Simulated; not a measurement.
Single-point calculation, with input and output: GaH2O2 (charge −1)

- system: GaH2O2, charge −1
- method: HF/def2-TZVPP, RHF

The geometry was optimised with PBE0/def2-SVP.

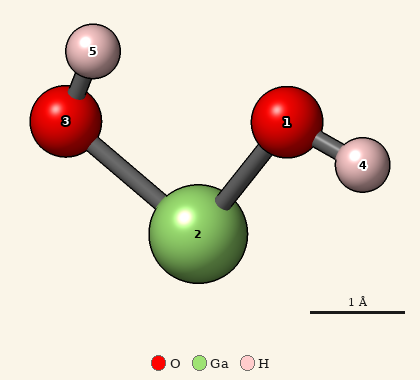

**Figure 1.** The structure (ball-and-stick view, seen at an oblique angle; atoms are numbered from 1 in the order of the input). Sticks mark near contacts.

Input
```yaml
crystal:
  periodic: [false, false, false]
  atoms:
    - symbol: O
      position_ang: [-0.247651, 0.130595, -1.090338]
    - symbol: Ga
      position_ang: [-0.411458, -0.977453, 0.454556]
    - symbol: O
      position_ang: [0.616189, 0.197329, 1.507015]
    - symbol: H
      position_ang: [-0.735713, -0.321486, -1.787070]
    - symbol: H
      position_ang: [0.828634, 0.897314, 0.874338]
basis:
  gaussian:
    orbitals: def2-TZVPP
total_charge: -1
hamiltonian:
  xc: hf
```

Hardware: 1 thread of Arm Neoverse N1, 24 GiB of memory available, shared host.

Launched with:
```bash
dft run input.yaml --threads 1 --pin off --max-ram 3480MiB --events-out events.jsonl --progress --plain --runs-dir runs
```

The program's output
```
Functional definition: HF
  name "HF"
  exchange = exact_x
  correlation = 0
964 factors; their error is unknown
mean field evaluation 1: about -56441.5233 eV, gradient 2.4e1 eV
mean field evaluation 2: about -56442.4995 eV, gradient 1.5e1 eV
mean field evaluation 4: about -56442.9134 eV, gradient 6.5e-1 eV
mean field evaluation 8: about -56443.7613 eV, gradient 4.9e-1 eV
mean field -56443.76156424 eV, -2074.2699785300 hartree, gradient 1.2e-5 eV, S^2 0.000000; 0 other end points of the search recorded, 0 dependent functions left out
reference -56443.76156424 eV, -2074.2699785300 hartree; 25, 25 occupied and 113, 113 virtual orbitals, 964 factors
Total energy: -56443.76156424 eV, -2074.2699785300 hartree
```

Key numbers

```tsv
quantity	value
outcome	converged
total energy	−2074.269979 hartree
basis functions	138
SCF solution under orbital rotations	stable
wall time	2.5 s
peak memory	0.23 GiB
```
